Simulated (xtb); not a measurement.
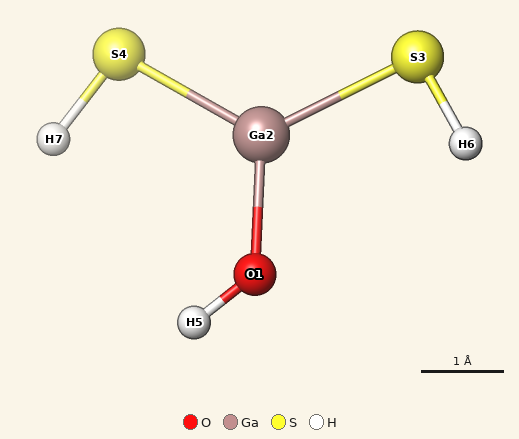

**Figure 1.** The input geometry (ball-and-stick view, seen at a tilt; atoms are numbered from 1 in the order of the input). Sticks mark near contacts. Bond lengths as drawn: Ga–O 1.79 Å, Ga–S 2.17 to 2.19 Å, H–O 0.96 Å and H–S 1.32 Å.

Run report: GaH$_{3}$S$_{2}$O, frequency calculation

The run: frequency calculation of GaH$_{3}$S$_{2}$O. Method and program: GFN1-xTB (xtb 6.7.1).

The geometry was optimised with GFN1-xTB.

## Input file (input.xyz)
```
7
GaH3OS2
O     -1.30949     0.61305     0.14312
Ga     0.31014    -0.14794     0.08394
S      1.22462    -0.51371     2.01827
S      1.23663    -0.64457    -1.83195
H     -1.87099     0.85238    -0.59294
H      0.22227    -0.02104     2.72546
H      0.24792    -0.20606    -2.59170
```

## File xtb.inp
```
$symmetry
   desy=0.001
$end
```

Machine: 1 thread of Intel Xeon @ 2.70GHz, 189 GiB of memory available, shared host.

Run as:
```bash
xtb --hess --input xtb.inp --gfn 1 -- input.xyz | tee input.out
```

## What the program printed
```
* xtb version 6.7.1
   ID    Z sym.   atoms
    1    8 O      1
    2   31 Ga     2
    3   16 S      3, 4
    4    1 H      5-7

           -------------------------------------------------
          |                Calculation Setup                |
           -------------------------------------------------

          program call               : xtb --hess --input xtb.inp --gfn 1 -- input.xyz
          coordinate file            : input.xyz
          omp threads                :                     1

           -------------------------------------------------
          |                 G F N 1 - x T B                 |
           -------------------------------------------------

      * Hamiltonian:
        H0-scaling (s, p, d)           1.850000    2.250000    2.000000
        zeta-weighting                 0.000000
      * Dispersion:
        s8                             2.400000
        a1                             0.630000
        a2                             5.000000
        s9                             0.000000
      * Repulsion:
        kExp                           1.500000
        rExp                           1.000000
      * Coulomb:
        alpha                          2.000000
        third order                    atomic
        anisotropic                    false
      * Halogen bond correction:
        rad-scale                      1.300000
        damping                        0.440000

          ...................................................
          :                      SETUP                      :
          :.................................................:
          :  # basis functions                  40          :
          :  # atomic orbitals                  37          :
          :  # shells                           17          :
          :  # electrons                        24          :
          :  # halogen bonds                     0          :
          :  max. iterations                   250          :
          :  Hamiltonian                  GFN1-xTB          :
          :  restarted?                      false          :
          :  GBSA solvation                  false          :
          :  PC potential                    false          :
          :  electronic temp.          300.0000000     K    :
          :  accuracy                    1.0000000          :
          :  -> integral cutoff          0.2500000E+02      :
          :  -> integral neglect         0.1000000E-07      :
          :  -> SCF convergence          0.1000000E-05 Eh   :
          :  -> wf. convergence          0.2000000E-04 e    :
          :  Broyden damping             0.4000000          :
          :  net charge                          0          :
          :  unpaired electrons                  0          :
          ...................................................

 iter      E             dE          RMSdq      gap      omega  full diag
   1    -15.1984945 -0.151985E+02  0.460E+00    5.38       0.0  T
   2    -15.2166192 -0.181248E-01  0.288E+00    5.87       1.0  T
   3    -15.2167929 -0.173690E-03  0.108E+00    5.63       1.0  T
   4    -15.2188024 -0.200951E-02  0.585E-02    5.73       1.0  T
   5    -15.2188100 -0.758846E-05  0.134E-02    5.74       2.8  T
   6    -15.2188105 -0.490217E-06  0.232E-03    5.74      16.3  T
   7    -15.2188105 -0.196516E-07  0.942E-04    5.74      40.1  T
   8    -15.2188105 -0.200640E-08  0.128E-04    5.74     296.0  T
   9    -15.2188105 -0.454623E-10  0.527E-05    5.74     717.1  T

   *** convergence criteria satisfied after 9 iterations ***

         #    Occupation            Energy/Eh            Energy/eV
      -------------------------------------------------------------
         1        2.0000           -0.8476015             -23.0644
       ...           ...                  ...                  ...
         6        2.0000           -0.5177909             -14.0898
         7        2.0000           -0.5059976             -13.7689
         8        2.0000           -0.4797275             -13.0541
         9        2.0000           -0.4575236             -12.4499
        10        2.0000           -0.4244013             -11.5485
        11        2.0000           -0.4207926             -11.4504
        12        2.0000           -0.4132631             -11.2455 (HOMO)
        13                         -0.2023226              -5.5055 (LUMO)
        14                         -0.1408799              -3.8335
        15                         -0.1323798              -3.6022
        16                         -0.0996692              -2.7121
        17                         -0.0992099              -2.6996
       ...                                ...                  ...
        37                          0.8552304              23.2720
      -------------------------------------------------------------
                  HL-Gap            0.2109405 Eh            5.7400 eV
             Fermi-level           -0.3077929 Eh           -8.3755 eV

 SCC (total)                   0 d,  0 h,  0 min,  0.013 sec
 SCC setup                      ...        0 min,  0.000 sec (  0.879%)
 Dispersion                     ...        0 min,  0.000 sec (  0.634%)
 classical contributions        ...        0 min,  0.000 sec (  0.129%)
 integral evaluation            ...        0 min,  0.003 sec ( 26.042%)
 iterations                     ...        0 min,  0.004 sec ( 29.138%)
 molecular gradient             ...        0 min,  0.005 sec ( 41.437%)
 printout                       ...        0 min,  0.000 sec (  1.627%)

         :::::::::::::::::::::::::::::::::::::::::::::::::::::
         ::                     SUMMARY                     ::
         :::::::::::::::::::::::::::::::::::::::::::::::::::::
         :: total energy             -15.153241074329 Eh    ::
         :: gradient norm              0.000137705971 Eh/a0 ::
         :: HOMO-LUMO gap              5.739983627019 eV    ::
         ::.................................................::
         :: SCC energy               -15.218810545280 Eh    ::
         :: -> electrostatic           0.064505338435 Eh    ::
         :: repulsion energy           0.067983220177 Eh    ::
         :: dispersion energy         -0.002413749226 Eh    ::
         :: halogen bond corr.         0.000000000000 Eh    ::
         :: add. restraining           0.000000000000 Eh    ::
         :: total charge               0.000000000000 e     ::
         :::::::::::::::::::::::::::::::::::::::::::::::::::::

           -------------------------------------------------
          |                Numerical Hessian                |
           -------------------------------------------------
step length          :   0.00500
SCC accuracy         :   0.30000
Hessian scale factor :   1.00000
frozen atoms in %    :   0.00000    0
RMS gradient         :   0.00014
estimated CPU  time      0.01 min

writing file <hessian>.

 projected vibrational frequencies (cm⁻¹)
eigval :       -0.00    -0.00    -0.00    -0.00     0.00     0.00
eigval :       98.44   108.35   151.21   210.78   252.35   316.75
eigval :      399.42   469.99   502.02   551.93   593.18   653.20
eigval :     2611.91  2613.60  3721.52
           -------------------------------------------------
          |                Property Printout                |
           -------------------------------------------------

    * Orbital Energies and Occupations

         #    Occupation            Energy/Eh            Energy/eV
      -------------------------------------------------------------
         1        2.0000           -0.8476010             -23.0644
         2        2.0000           -0.8444131             -22.9776
         3        2.0000           -0.7200956             -19.5948
         4        2.0000           -0.5755806             -15.6623
         5        2.0000           -0.5305991             -14.4383
         6        2.0000           -0.5177905             -14.0898
         7        2.0000           -0.5059973             -13.7689
         8        2.0000           -0.4797272             -13.0540
         9        2.0000           -0.4575234             -12.4498
        10        2.0000           -0.4244010             -11.5485
        11        2.0000           -0.4207923             -11.4503
        12        2.0000           -0.4132628             -11.2455 (HOMO)
        13                         -0.2023226              -5.5055 (LUMO)
        14                         -0.1408795              -3.8335
        15                         -0.1323794              -3.6022
        16                         -0.0996693              -2.7121
        17                         -0.0992099              -2.6996
        18                         -0.0832077              -2.2642
        19                         -0.0690864              -1.8799
        20                         -0.0323615              -0.8806
        21                         -0.0211764              -0.5762
        22                         -0.0195867              -0.5330
        23                         -0.0181535              -0.4940
       ...                                ...                  ...
        37                          0.8552302              23.2720
      -------------------------------------------------------------
                  HL-Gap            0.2109402 Eh            5.7400 eV
             Fermi-level           -0.3077927 Eh           -8.3755 eV

  Mulliken/CM5 charges         n(s)   n(p)   n(d)
     1O    -0.63455 -0.84069   1.656  4.978  0.000
     2Ga    0.42158  0.45742   1.068  1.008  0.503
     3S    -0.20532 -0.28001   1.886  4.329 -0.009
     4S    -0.21725 -0.29198   1.886  4.340 -0.009
     5H     0.33180  0.50623   0.668  0.000  0.000
     6H     0.16000  0.23293   0.840  0.000  0.000
     7H     0.14375  0.21609   0.856  0.000  0.000

Wiberg/Mayer (AO) data.
largest (>0.10) Wiberg bond orders for each atom

 ---------------------------------------------------------------------------
     #   Z sym  total        # sym  WBO       # sym  WBO       # sym  WBO
 ---------------------------------------------------------------------------
     1   8 O    2.042 --     2 Ga   1.043     5 H    0.869
     2  31 Ga   3.564 --     3 S    1.240     4 S    1.196     1 O    1.043
     3  16 S    2.340 --     2 Ga   1.240     6 H    0.932     4 S    0.105
     4  16 S    2.320 --     2 Ga   1.196     7 H    0.939     3 S    0.105
     5   1 H    0.894 --     1 O    0.869
     6   1 H    0.978 --     3 S    0.932
     7   1 H    0.984 --     4 S    0.939
 ---------------------------------------------------------------------------

Topologies differ in total number of bonds
Writing topology from bond orders to xtbtopo.mol

 dipole moment from electron density (au)
     X       Y       Z
  -0.7474   0.3279  -0.6936  total (Debye):    2.722

           -------------------------------------------------
          |               Frequency Printout                |
           -------------------------------------------------
 projected vibrational frequencies (cm⁻¹)
eigval :       -0.00    -0.00    -0.00    -0.00     0.00     0.00
eigval :       98.44   108.35   151.21   210.78   252.35   316.75
eigval :      399.42   469.99   502.02   551.93   593.18   653.20
eigval :     2611.91  2613.60  3721.52
 reduced masses (amu)
   1: 34.78   2: 38.29   3: 31.53   4: 45.89   5: 38.63   6: 31.99   7: 38.75   8: 46.57
   9: 21.54  10:  2.58  11:  1.80  12:  2.44  13: 32.19  14: 24.65  15: 25.89  16: 26.82
  17:  4.37  18:  4.12  19:  1.94  20:  1.94  21:  1.90
 IR intensities (km·mol⁻¹)
   1:  0.36   2:  0.01   3:  0.81   4:  0.11   5:  0.62   6:  1.09   7:  3.53   8: 32.85
   9: 22.26  10:  0.05  11: 57.55  12:290.27  13:  0.09  14: 41.68  15:342.60  16:124.37
  17:  1.02  18: 63.95  19:182.40  20:247.66  21: 27.35
 Raman intensities (Ä⁴*amu⁻¹)
   1:  0.00   2:  0.00   3:  0.00   4:  0.00   5:  0.00   6:  0.00   7:  0.00   8:  0.00
   9:  0.00  10:  0.00  11:  0.00  12:  0.00  13:  0.00  14:  0.00  15:  0.00  16:  0.00
Molecule has the following symmetry elements: (sigma)
It seems to be the Cs point group
  17:  0.00  18:  0.00  19:  0.00  20:  0.00  21:  0.00
 output can be read by thermo (or use thermo option).
 writing <g98.out> molden fake output.
 recommended (thermochemical) frequency scaling factor: 1.0
           -------------------------------------------------
          |             Thermodynamic Functions             |
           -------------------------------------------------

cs  symmetry found (for desy threshold:  0.10E-02) used in thermo

          ...................................................
          :                      SETUP                      :
          :.................................................:
          :  # frequencies                          15      :
          :  # imaginary freq.                       0      :
          :  linear?                             false      :
          :  only rotor calc.                    false      :
          :  symmetry                               cs      :
          :  rotational number                       1      :
          :  scaling factor                  1.0000000      :
          :  rotor cutoff                   50.0000000 cm⁻¹ :
          :  imag. cutoff                  -20.0000000 cm⁻¹ :
          :.................................................:

    mode    ω/cm⁻¹     T·S(HO)/kcal·mol⁻¹    T·S(FR)/kcal·mol⁻¹   T·S(vib)
   ------------------------------------------------------------------------
       1     98.44    -1.03907 ( 93.76%)    -0.85568 (  6.24%)    -1.02762
       2    108.35    -0.98338 ( 95.66%)    -0.82727 (  4.34%)    -0.97661
       3    151.21    -0.79218 ( 98.82%)    -0.72859 (  1.18%)    -0.79143
       4    210.78    -0.60730 ( 99.68%)    -0.63022 (  0.32%)    -0.60737
       5    252.35    -0.51106 ( 99.85%)    -0.57691 (  0.15%)    -0.51116
   ------------------------------------------------------------------------

   temp. (K)  partition function   enthalpy   heat capacity  entropy
                                   cal/mol     cal/K/mol   cal/K/mol   J/K/mol
 298.15  VIB   60.8                 3005.524     18.042     18.180
         ROT  0.251E+06              888.752      2.981     27.687
         INT  0.152E+08             3894.277     21.023     45.868
         TR   0.183E+28             1481.254      4.968     40.965
         TOT                        5375.5306    25.9913    86.8322   363.3059

       T/K    H(0)-H(T)+PV         H(T)/Eh          T*S/Eh         G(T)/Eh
   ------------------------------------------------------------------------
    298.15    0.856645E-02    0.387627E-01    0.412568E-01   -0.249404E-02
   ------------------------------------------------------------------------

         :::::::::::::::::::::::::::::::::::::::::::::::::::::
         ::                  THERMODYNAMIC                  ::
         :::::::::::::::::::::::::::::::::::::::::::::::::::::
         :: total free energy         -15.155735112990 Eh   ::
         ::.................................................::
         :: total energy              -15.153241074349 Eh   ::
         :: zero point energy           0.030196281715 Eh   ::
         :: G(RRHO) w/o ZPVE           -0.032690320356 Eh   ::
         :: G(RRHO) contrib.           -0.002494038642 Eh   ::
         :::::::::::::::::::::::::::::::::::::::::::::::::::::

           -------------------------------------------------
          | TOTAL ENERGY              -15.153241074349 Eh   |
          | TOTAL ENTHALPY            -15.114478339275 Eh   |
          | TOTAL FREE ENERGY         -15.155735112990 Eh   |
          | GRADIENT NORM               0.000137707943 Eh/α |
          | HOMO-LUMO GAP               5.739975055824 eV   |
           -------------------------------------------------

------------------------------------------------------------------------
------------------------------------------------------------------------
 total:
 *  cpu-time:     0 d,  0 h,  0 min,  0.497 sec
 * ratio c/w:     0.999 speedup
 SCF:
 *  cpu-time:     0 d,  0 h,  0 min,  0.013 sec
 * ratio c/w:     1.000 speedup
 analytical hessian:
 *  cpu-time:     0 d,  0 h,  0 min,  0.474 sec
 * ratio c/w:     0.999 speedup
```

## File vibspectrum
```
$vibrational spectrum
#  mode     symmetry     wave number   IR intensity    selection rules
#                         cm**(-1)      (km*mol⁻¹)        IR
     1                      -0.00         0.00000          -
     2                      -0.00         0.00000          -
     3                      -0.00         0.00000          -
     4                      -0.00         0.00000          -
     5                       0.00         0.00000          -
     6                       0.00         0.00000          -
     7        a             98.44         3.52726         YES
     8        a            108.35        32.85187         YES
     9        a            151.21        22.26470         YES
    10        a            210.78         0.05105         YES
    11        a            252.35        57.54651         YES
    12        a            316.75       290.27488         YES
    13        a            399.42         0.09151         YES
    14        a            469.99        41.67602         YES
    15        a            502.02       342.59688         YES
    16        a            551.93       124.36808         YES
    17        a            593.18         1.01638         YES
    18        a            653.20        63.95265         YES
    19        a           2611.91       182.40269         YES
    20        a           2613.60       247.65912         YES
    21        a           3721.52        27.35055         YES
$end
```

## Standard error
```
normal termination of xtb
```

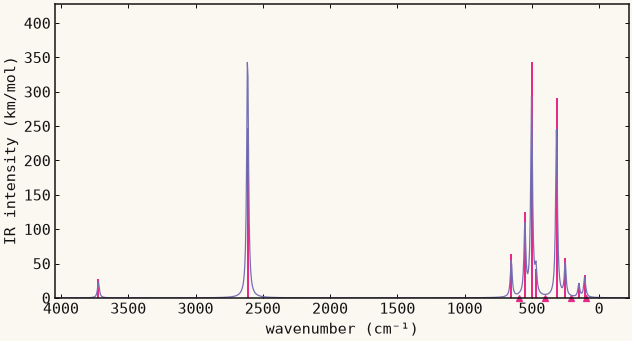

**Figure 2.** Harmonic infrared spectrum, unscaled: sticks (degenerate modes added up, dark ones marked on the axis) with a Lorentzian envelope of 16 cm⁻¹ full width, scaled to the tallest stick. 15 modes from 98 to 3722 cm⁻¹, none imaginary. The strongest line is at 502 cm⁻¹ (343 km/mol). All modes, in cm⁻¹ (km/mol): 98 (3.5), 108 (33), 151 (22), 211 (0.1), 252 (58), 317 (290), 399 (0.1), 470 (42), 502 (343), 552 (124), 593 (1.0), 653 (64), 2612 (182), 2614 (248), 3722 (27).

## Key numbers

```tsv
quantity	value
outcome	converged
electrons treated	24
total energy	−15.153241 hartree
dispersion energy	−0.002414 hartree
basis functions	40
HOMO	−11.25 eV
LUMO	−5.51 eV
zero-point energy	0.030196 hartree
dipole moment	2.72 D
wavenumbers, lowest and highest	98 and 3722 cm⁻¹
wall time	0.53 s
peak memory	0.073 GiB
```

Settings chosen away from the usual ones: method = gfn1-xtb; task = frequencies; x = {"symmetry_threshold": 0.001}; geo = {"prev": "A"}.
